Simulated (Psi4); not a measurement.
CH₆Ge (charge +1): single-point calculation

System: CH₆Ge, charge +1, multiplicity 2.
Method: MP3/def2-SVPD, UHF (Psi4 1.11).

The run did not end well. The geometry is that of the parent species in another charge or spin state. The geometry comes from this level: PBE0-D4/def2-TZVP.

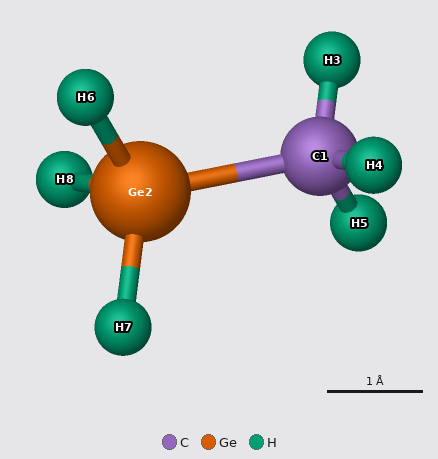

The input geometry (ball-and-stick view, seen at a tilt; atoms are numbered from 1 in the order of the input). Sticks mark near contacts.

### The input (ch6ge_ase.py)
```python
import numpy as np
from ase.calculators.psi4 import Psi4
from ase import Atoms

atoms = Atoms(['C', 'Ge', 'H', 'H', 'H', 'H', 'H', 'H'], positions=[
    [-0.310900, 0.190300, -0.971400],
    [0.296900, -0.181900, 0.846700],
    [-1.380100, 0.404200, -0.976500],
    [0.218800, 1.052200, -1.378400],
    [-0.124600, -0.669400, -1.616000],
    [0.030700, 1.028200, 1.760100],
    [1.807100, -0.479600, 0.857700],
    [-0.445700, -1.401200, 1.422100],
])
calc = Psi4(atoms=atoms, method='mp3', basis='def2-SVPD', memory='1600MB', num_threads=1, charge=1, multiplicity=2, label='calc', reference='uhf')
calc.psi4.set_options({'puream': True, 'e_convergence': 1e-09, 'd_convergence': 1e-08, 'scf_type': 'pk', 'num_frozen_docc': 10, 'maxiter': 100, 'mp_type': 'conv', 'mom_start': 5})
atoms.calc = calc

print(f'energy: {atoms.get_potential_energy():.6f} eV')
```

Launch command:
```bash
python ch6ge_ase.py
```

### Log
```
=> Loading Basis Set <=

    Name: DEF2-SVPD
    Role: ORBITAL
    Keyword: BASIS

         ---------------------------------------------------------
                                   SCF
                              UHF Reference
                        1 Threads,   1525 MiB Core
         ---------------------------------------------------------

  ==> Geometry <==

    Molecular point group: c1
    Full point group: C1

    Geometry (in Angstrom), charge = 1, multiplicity = 2:

       Center              X                  Y                   Z               Mass
    ------------   -----------------  -----------------  -----------------  -----------------
         C           -0.510136725844     0.312394205967    -1.525959522651    12.000000000000
         GE           0.097663274156    -0.059805794033     0.292140477349    73.921177761000
         H           -1.579336725844     0.526294205967    -1.531059522651     1.007825032230
         H            0.019563274156     1.174294205967    -1.932959522651     1.007825032230
         H           -0.323836725844    -0.547305794033    -2.170559522651     1.007825032230
         H           -0.168536725844     1.150294205967     1.205540477349     1.007825032230
         H            1.607863274156    -0.357505794033     0.303140477349     1.007825032230
         H           -0.644936725844    -1.279105794033     0.867540477349     1.007825032230

  Running in c1 symmetry.

  Rotational constants: A =      1.78301  B =      0.28701  C =      0.28701 [cm^-1]
  Rotational constants: A =  53453.15475  B =   8604.42618  C =   8604.37848 [MHz]
  Nuclear repulsion =  119.994906959666309

  Charge       = 1
  Multiplicity = 2
  Electrons    = 43
  Nalpha       = 22
  Nbeta        = 21

  ==> Algorithm <==

  SCF Algorithm Type is PK.
  DIIS enabled.
  MOM enabled.
  Fractional occupation disabled.
  Guess Type is SAD.
  Energy threshold   = 1.00e-09
  Density threshold  = 1.00e-08
  Integral threshold = 1.00e-12

  ==> Primary Basis <==

  Basis Set: DEF2-SVPD
    Blend: DEF2-SVPD
    Number of shells: 46
    Number of basis functions: 106
    Number of Cartesian functions: 112
    Spherical Harmonics?: true
    Max angular momentum: 2

  ==> Integral Setup <==

  Using in-core PK algorithm.
   Calculation information:
      Number of atoms:                   8
      Number of AO shells:              46
      Number of primitives:             82
      Number of atomic orbitals:       112
      Number of basis functions:       106

      Integral cutoff                 1.00e-12
      Number of threads:                 1

  Performing in-core PK
  Using 32165912 doubles for integral storage.
  We computed 580587 shell quartets total.
  Whereas there are 584821 unique shell quartets.

  ==> DiskJK: Disk-Based J/K Matrices <==

    J tasked:                  Yes
    K tasked:                  Yes
    wK tasked:                  No
    Memory [MiB]:             1144
    Schwarz Cutoff:          1E-12

  Minimum eigenvalue in the overlap matrix is 4.1031562998E-04.
  Reciprocal condition number of the overlap matrix is 4.9585819244E-05.
    Using symmetric orthogonalization.

  ==> Pre-Iterations <==

  SCF Guess: Superposition of Atomic Densities via on-the-fly atomic UHF (no occupation information).

   -------------------------
    Irrep   Nso     Nmo
   -------------------------
     A        106     106
   -------------------------
    Total     106     106
   -------------------------

  ==> Iterations <==

                        Total Energy        Delta E     RMS |[F,P]|

   @UHF iter SAD: -2112.18774815213010   -2.11219e+03   0.00000e+00
   @UHF iter   1: -2114.90820287998349   -2.72045e+00   2.00428e-02 ADIIS/DIIS
   @UHF iter   2: -2115.47199740403767   -5.63795e-01   1.66887e-02 ADIIS/DIIS
   @UHF iter   3: -2115.99246319221493   -5.20466e-01   9.93701e-04 ADIIS/DIIS
   @UHF iter   4: -2116.00612088146727   -1.36577e-02   4.40105e-04 ADIIS/DIIS
   @UHF iter   5: -2116.01367614757874   -7.55527e-03   2.80813e-04 ADIIS/DIIS/MOM
   @UHF iter   6: -2116.01780985972437   -4.13371e-03   1.33480e-04 ADIIS/DIIS/MOM
   @UHF iter   7: -2116.01893124915205   -1.12139e-03   7.98270e-05 DIIS/MOM
   @UHF iter   8: -2116.01935475961864   -4.23510e-04   7.25616e-05 DIIS/MOM
   @UHF iter   9: -2116.01965104120245   -2.96282e-04   7.05249e-05 DIIS/MOM
[... 81 lines of further cycles ...]
   @UHF iter  91: -1946.98922036122167    1.00934e+00   6.83590e-03 ADIIS/DIIS/MOM
   @UHF iter  92: -1956.73582510442338   -9.74660e+00   3.98173e-03 ADIIS/DIIS/MOM
   @UHF iter  93: -1892.50632106653597    6.42295e+01   1.31732e-02 ADIIS/DIIS/MOM
   @UHF iter  94: -1892.54950933468081   -4.31883e-02   1.40118e-02 ADIIS/DIIS/MOM
   @UHF iter  95: -1956.84780280379141   -6.42983e+01   3.11839e-03 ADIIS/DIIS/MOM
   @UHF iter  96: -1945.18683094116227    1.16610e+01   6.62996e-03 ADIIS/DIIS/MOM
   @UHF iter  97: -1945.19551129345291   -8.68035e-03   6.20158e-03 ADIIS/DIIS/MOM
   @UHF iter  98: -1892.66641874767379    5.25291e+01   1.21566e-02 ADIIS/DIIS/MOM
   @UHF iter  99: -1956.48842537673590   -6.38220e+01   3.03711e-03 ADIIS/DIIS/MOM
   @UHF iter 100: -1892.44689409638522    6.40415e+01   1.32672e-02 ADIIS/DIIS/MOM

PsiException: Could not converge SCF iterations in 100 iterations.

  Failed to converge.
```

### Standard output
```
Traceback (most recent call last):
  [frames left out]
psi4.driver.p4util.exceptions.SCFConvergenceError: Could not converge SCF iterations in 100 iterations.
```

### Outcome

```csv
quantity,value
outcome,not converged
hardware,"1 thread of Intel Xeon (Granite Rapids), 16 GiB of memory available, shared host"
wall time,13 s
peak memory,0.48 GiB
```

### What went wrong

The run did not converge: “psi4.driver.p4util.exceptions.SCFConvergenceError: Could not converge SCF iterations in 100 iterations.” Its last values are not results. The record of the run, not the program, notes: occupations held by overlap or a lasting level shift; may not be the lowest state.
